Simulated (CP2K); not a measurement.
# CH2CuNO (Cu(CO)(NH2)): GFN1-xTB

Aim: the energy change on altering one bond length of CH2CuNO (Cu(CO)(NH2)) at GFN1-xTB, from 2 runs. 

The calculation is run with CP2K 2026.2.

4 further runs of the same task are left out: 4 set aside as unsound or not needed.

## (1) The molecule

CH2CuNO has 6 atoms, charge 0, and is taken as a singlet. SMILES: `[NH2][Cu]<-[C-]#[O+]`. The shape comes from GFN2-xTB, which is rough for such elements, and wasn't checked as a minimum. This is one conformer, not always the lowest.

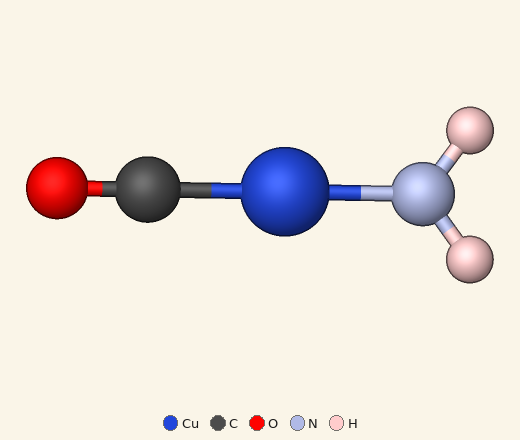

The structure, seen from a chosen angle (copper blue, carbon dark grey, oxygen red, nitrogen light blue, hydrogen pink).

## (2) Energy and forces at GFN1-xTB

molecule.pdb reads:

```
HETATM    1 Cu   MOL A   1       0.001   0.002   0.302  1.00  0.00          CU
HETATM    2 C    MOL A   1       0.007   0.004   2.038  1.00  0.00           C
HETATM    3 O    MOL A   1       0.009   0.003   3.183  1.00  0.00           O
HETATM    4 N    MOL A   1      -0.004  -0.001  -1.443  1.00  0.00           N
HETATM    5 H    MOL A   1       0.549  -0.603  -2.039  1.00  0.00           H
HETATM    6 H    MOL A   1      -0.562   0.595  -2.040  1.00  0.00           H
END
```

job.inp reads:

```
&FORCE_EVAL
    METHOD QUICKSTEP
    &DFT
        ! Quickstep
        &QS
            METHOD XTB
            EPS_DEFAULT 1.0E-10
            &XTB
                GFN_TYPE TBLITE
                &TBLITE
                    METHOD GFN1
                &END
                CHECK_ATOMIC_CHARGES F
            &END
        &END
        &POISSON
            PERIODIC NONE
            POISSON_SOLVER ANALYTIC
        &END
        &SCF
            SCF_GUESS ATOMIC
            EPS_SCF 1.0E-07
            MAX_SCF 150
            ADDED_MOS 8
            &DIAGONALIZATION
                ALGORITHM STANDARD
            &END
            &MIXING
                METHOD DIRECT_P_MIXING
                ALPHA 0.4
            &END
            &SMEAR ON
                METHOD FERMI_DIRAC
                ELECTRONIC_TEMPERATURE [K] 300
            &END
        &END
        &PRINT
            &MOMENTS
                PERIODIC F
                REFERENCE COM
                MAX_MOMENT 1
            &END
            &MO ON
                ENERGIES T
                OCCUPATION_NUMBERS T
                NDIGITS 6
                &EACH
                    QS_SCF 0
                &END
                ADD_LAST NUMERIC
            &END
            &HIRSHFELD OFF
            &END
        &END
    &END
    ! atoms, cell and kinds
    &SUBSYS
        &CELL
            ABC 11.1 11.2 15.2
            PERIODIC NONE
        &END
        &TOPOLOGY
            COORD_FILE_NAME molecule.pdb
            COORD_FILE_FORMAT PDB
            CONN_FILE_FORMAT OFF
            &CENTER_COORDINATES
            &END
        &END
    &END
    ! extra output
    &PRINT
        &FORCES ON
        &END
    &END
&END

&GLOBAL
    PROJECT job
    RUN_TYPE ENERGY_FORCE
    PRINT_LEVEL MEDIUM
&END
```

On the command line:

```
$ OMP_NUM_THREADS=1 cp2k.psmp job.inp > job.out
```

The program printed:

```text
CP2K| version string:                                       CP2K version 2026.2
[...]
 GLOBAL| Method name                                                        CP2K
[...]
 GLOBAL| Run type                                                   ENERGY_FORCE
[...]
                             - Atoms:                                          6
[...]
                             - Spherical basis functions:                     25
[...]
 Number of electrons:                                                         28
[...]
  *** SCF run converged in    20 steps ***
[...]
  Fermi energy:                                                -0.32716627190215
[...]
 TB_DIPOLE| Moment [Debye]         -0.00261738      -0.00037138      -1.08414092
 TB_DIPOLE| Derivative [a.u.]       0.00000000       0.00000000       0.00000000
[...]
 ENERGY| Total FORCE_EVAL ( QS ) energy [hartree]            -15.525068757501687
 FORCES| Atomic forces [hartree/bohr]
 FORCES|   Atom     x               y               z               |f|
 FORCES|      1  5.24425546E-05  7.92853116E-05 -3.56948867E-03   3.57075423E-03
 FORCES|      2 -1.04655271E-06 -3.30413641E-05  2.32509090E-02   2.32509325E-02
 FORCES|      3  4.77671322E-05  3.21699515E-05  3.81188883E-03   3.81232384E-03
 FORCES|      4 -4.50282485E-05 -1.97038443E-04 -1.67395488E-02   1.67407690E-02
 FORCES|      5 -3.16813184E-03  3.44666249E-03 -3.34660218E-03   5.75467530E-03
 FORCES|      6  3.11399695E-03 -3.32803795E-03 -3.40715816E-03   5.69047804E-03
 FORCES| Sum    -1.25767452E-17  4.16333634E-17  4.24139890E-16
 FORCES| Total atomic force                                       4.26363879E-16
[...]
```

Wall time 1.1 s (1 thread of Intel Xeon Platinum 8488C (Sapphire Rapids), shared host); peak memory 0.19 GiB.

## (3) The distorted shape

molecule.pdb reads:

```
HETATM    1 Cu   MOL A   1       0.003   0.003   0.912  1.00  0.00          CU
HETATM    2 C    MOL A   1       0.009   0.005   2.649  1.00  0.00           C
HETATM    3 O    MOL A   1       0.011   0.005   3.793  1.00  0.00           O
HETATM    4 N    MOL A   1      -0.004  -0.001  -1.443  1.00  0.00           N
HETATM    5 H    MOL A   1       0.549  -0.603  -2.039  1.00  0.00           H
HETATM    6 H    MOL A   1      -0.562   0.595  -2.040  1.00  0.00           H
END
```

job.inp reads:

```
&FORCE_EVAL
 METHOD Quickstep
 &DFT
  &QS
   METHOD XTB
   EPS_DEFAULT 1.0E-10
   &XTB
    GFN_TYPE TBLITE
    &TBLITE
     METHOD GFN1
    &END TBLITE
    CHECK_ATOMIC_CHARGES F
   &END XTB
  &END QS
  &POISSON
   PERIODIC NONE
   POISSON_SOLVER ANALYTIC
  &END POISSON
  &SCF
   SCF_GUESS ATOMIC
   EPS_SCF 1.0E-07
   MAX_SCF 150
   ADDED_MOS 8
   &DIAGONALIZATION
    ALGORITHM STANDARD
   &END DIAGONALIZATION
   &MIXING
    METHOD DIRECT_P_MIXING
    ALPHA 0.4
   &END MIXING
   &SMEAR ON
    METHOD FERMI_DIRAC
    ELECTRONIC_TEMPERATURE [K] 300
   &END SMEAR
  &END SCF
  &PRINT
   &MOMENTS
    PERIODIC F
    REFERENCE COM
    MAX_MOMENT 1
   &END MOMENTS
   &MO ON
    ENERGIES T
    OCCUPATION_NUMBERS T
    NDIGITS 6
    &EACH
     QS_SCF 0
    &END EACH
    ADD_LAST NUMERIC
   &END MO
   &HIRSHFELD OFF
   &END HIRSHFELD
  &END PRINT
 &END DFT
 &SUBSYS
  &CELL
   ABC 11.1 11.2 15.8
   PERIODIC NONE
  &END CELL
  &TOPOLOGY
   COORD_FILE_NAME molecule.pdb
   COORD_FILE_FORMAT PDB
   CONN_FILE_FORMAT OFF
   &CENTER_COORDINATES
   &END CENTER_COORDINATES
  &END TOPOLOGY
 &END SUBSYS
 &PRINT
  &FORCES ON
  &END FORCES
 &END PRINT
&END FORCE_EVAL
&GLOBAL
 PROJECT job
 RUN_TYPE ENERGY_FORCE
 PRINT_LEVEL MEDIUM
&END GLOBAL
```

On the command line:

```
$ OMP_NUM_THREADS=1 cp2k.psmp job.inp > job.out
```

The program printed:

```text
CP2K| version string:                                       CP2K version 2026.2
[...]
 GLOBAL| Method name                                                        CP2K
[...]
 GLOBAL| Run type                                                   ENERGY_FORCE
[...]
                             - Atoms:                                          6
[...]
                             - Spherical basis functions:                     25
[...]
 Number of electrons:                                                         28
[...]
  *** SCF run converged in    23 steps ***
[...]
  Fermi energy:                                                -0.32648897267678
[...]
 TB_DIPOLE| Moment [Debye]          0.00217475       0.00070933       0.50120531
 TB_DIPOLE| Derivative [a.u.]       0.00000000       0.00000000       0.00000000
[...]
 ENERGY| Total FORCE_EVAL ( QS ) energy [hartree]            -15.485620047337433
 FORCES| Atomic forces [hartree/bohr]
 FORCES|   Atom     x               y               z               |f|
 FORCES|      1 -3.05475408E-04 -1.23979409E-04 -9.43127486E-02   9.43133248E-02
 FORCES|      2  1.10578783E-04  3.81515778E-05  3.41996304E-02   3.41998304E-02
 FORCES|      3  1.47281171E-05  3.20397219E-06  4.21659341E-03   4.21662035E-03
 FORCES|      4  2.45864655E-04 -6.01705262E-05  4.61309480E-02   4.61316424E-02
 FORCES|      5 -6.48995742E-04  7.36161140E-04  4.90577753E-03   5.00297730E-03
 FORCES|      6  5.83299594E-04 -5.93366755E-04  4.85979931E-03   4.93051436E-03
 FORCES| Sum     2.79724161E-17 -6.50521303E-18  1.68268177E-16
 FORCES| Total atomic force                                       1.70701357E-16
[...]
```

Run time: 1.1 s. Hardware: 1 thread of Intel Xeon Platinum 8488C (Sapphire Rapids), shared host; peak memory 0.19 GiB.

## (4) Outcome

Level: GFN1-xTB.

| quantity | value |
| --- | --- |
| first shape: total energy | -15.52507 Eh |
| first shape: dipole moment (from atomic charges alone) | 1.08 D |
| first shape: HOMO energy | -9.89 eV |
| first shape: LUMO energy | -8.01 eV |
| first shape: HOMO–LUMO gap | 1.88 eV |
| first shape: largest force on an atom | 1.196 eV/Å |
| distorted shape: total energy | -15.48562 Eh |
| distorted shape: dipole moment (from atomic charges alone) | 0.50 D |
| distorted shape: HOMO energy | -9.27 eV |
| distorted shape: LUMO energy | -8.49 eV |
| distorted shape: HOMO–LUMO gap | 0.78 eV |
| distorted shape: largest force on an atom | 4.850 eV/Å |
| energy change with the Cu1–N4 bond stretched from 1.745 to 2.355 Å | 1.073 eV |

**Reading.** With the Cu1–N4 bond stretched from 1.745 to 2.355 Å the energy rises by 1.07 eV (104 kJ/mol). The first shape isn't relaxed at this level, so the change isn't measured from a minimum. The largest force (first shape) is 1.20 eV/Å: the shape isn't a stationary point for this species at this level. The dipole (first shape) comes from point charges on the atoms alone, without atomic dipoles, so it is partial. The dipole (distorted shape) comes from point charges on the atoms alone, without atomic dipoles, so it is partial.
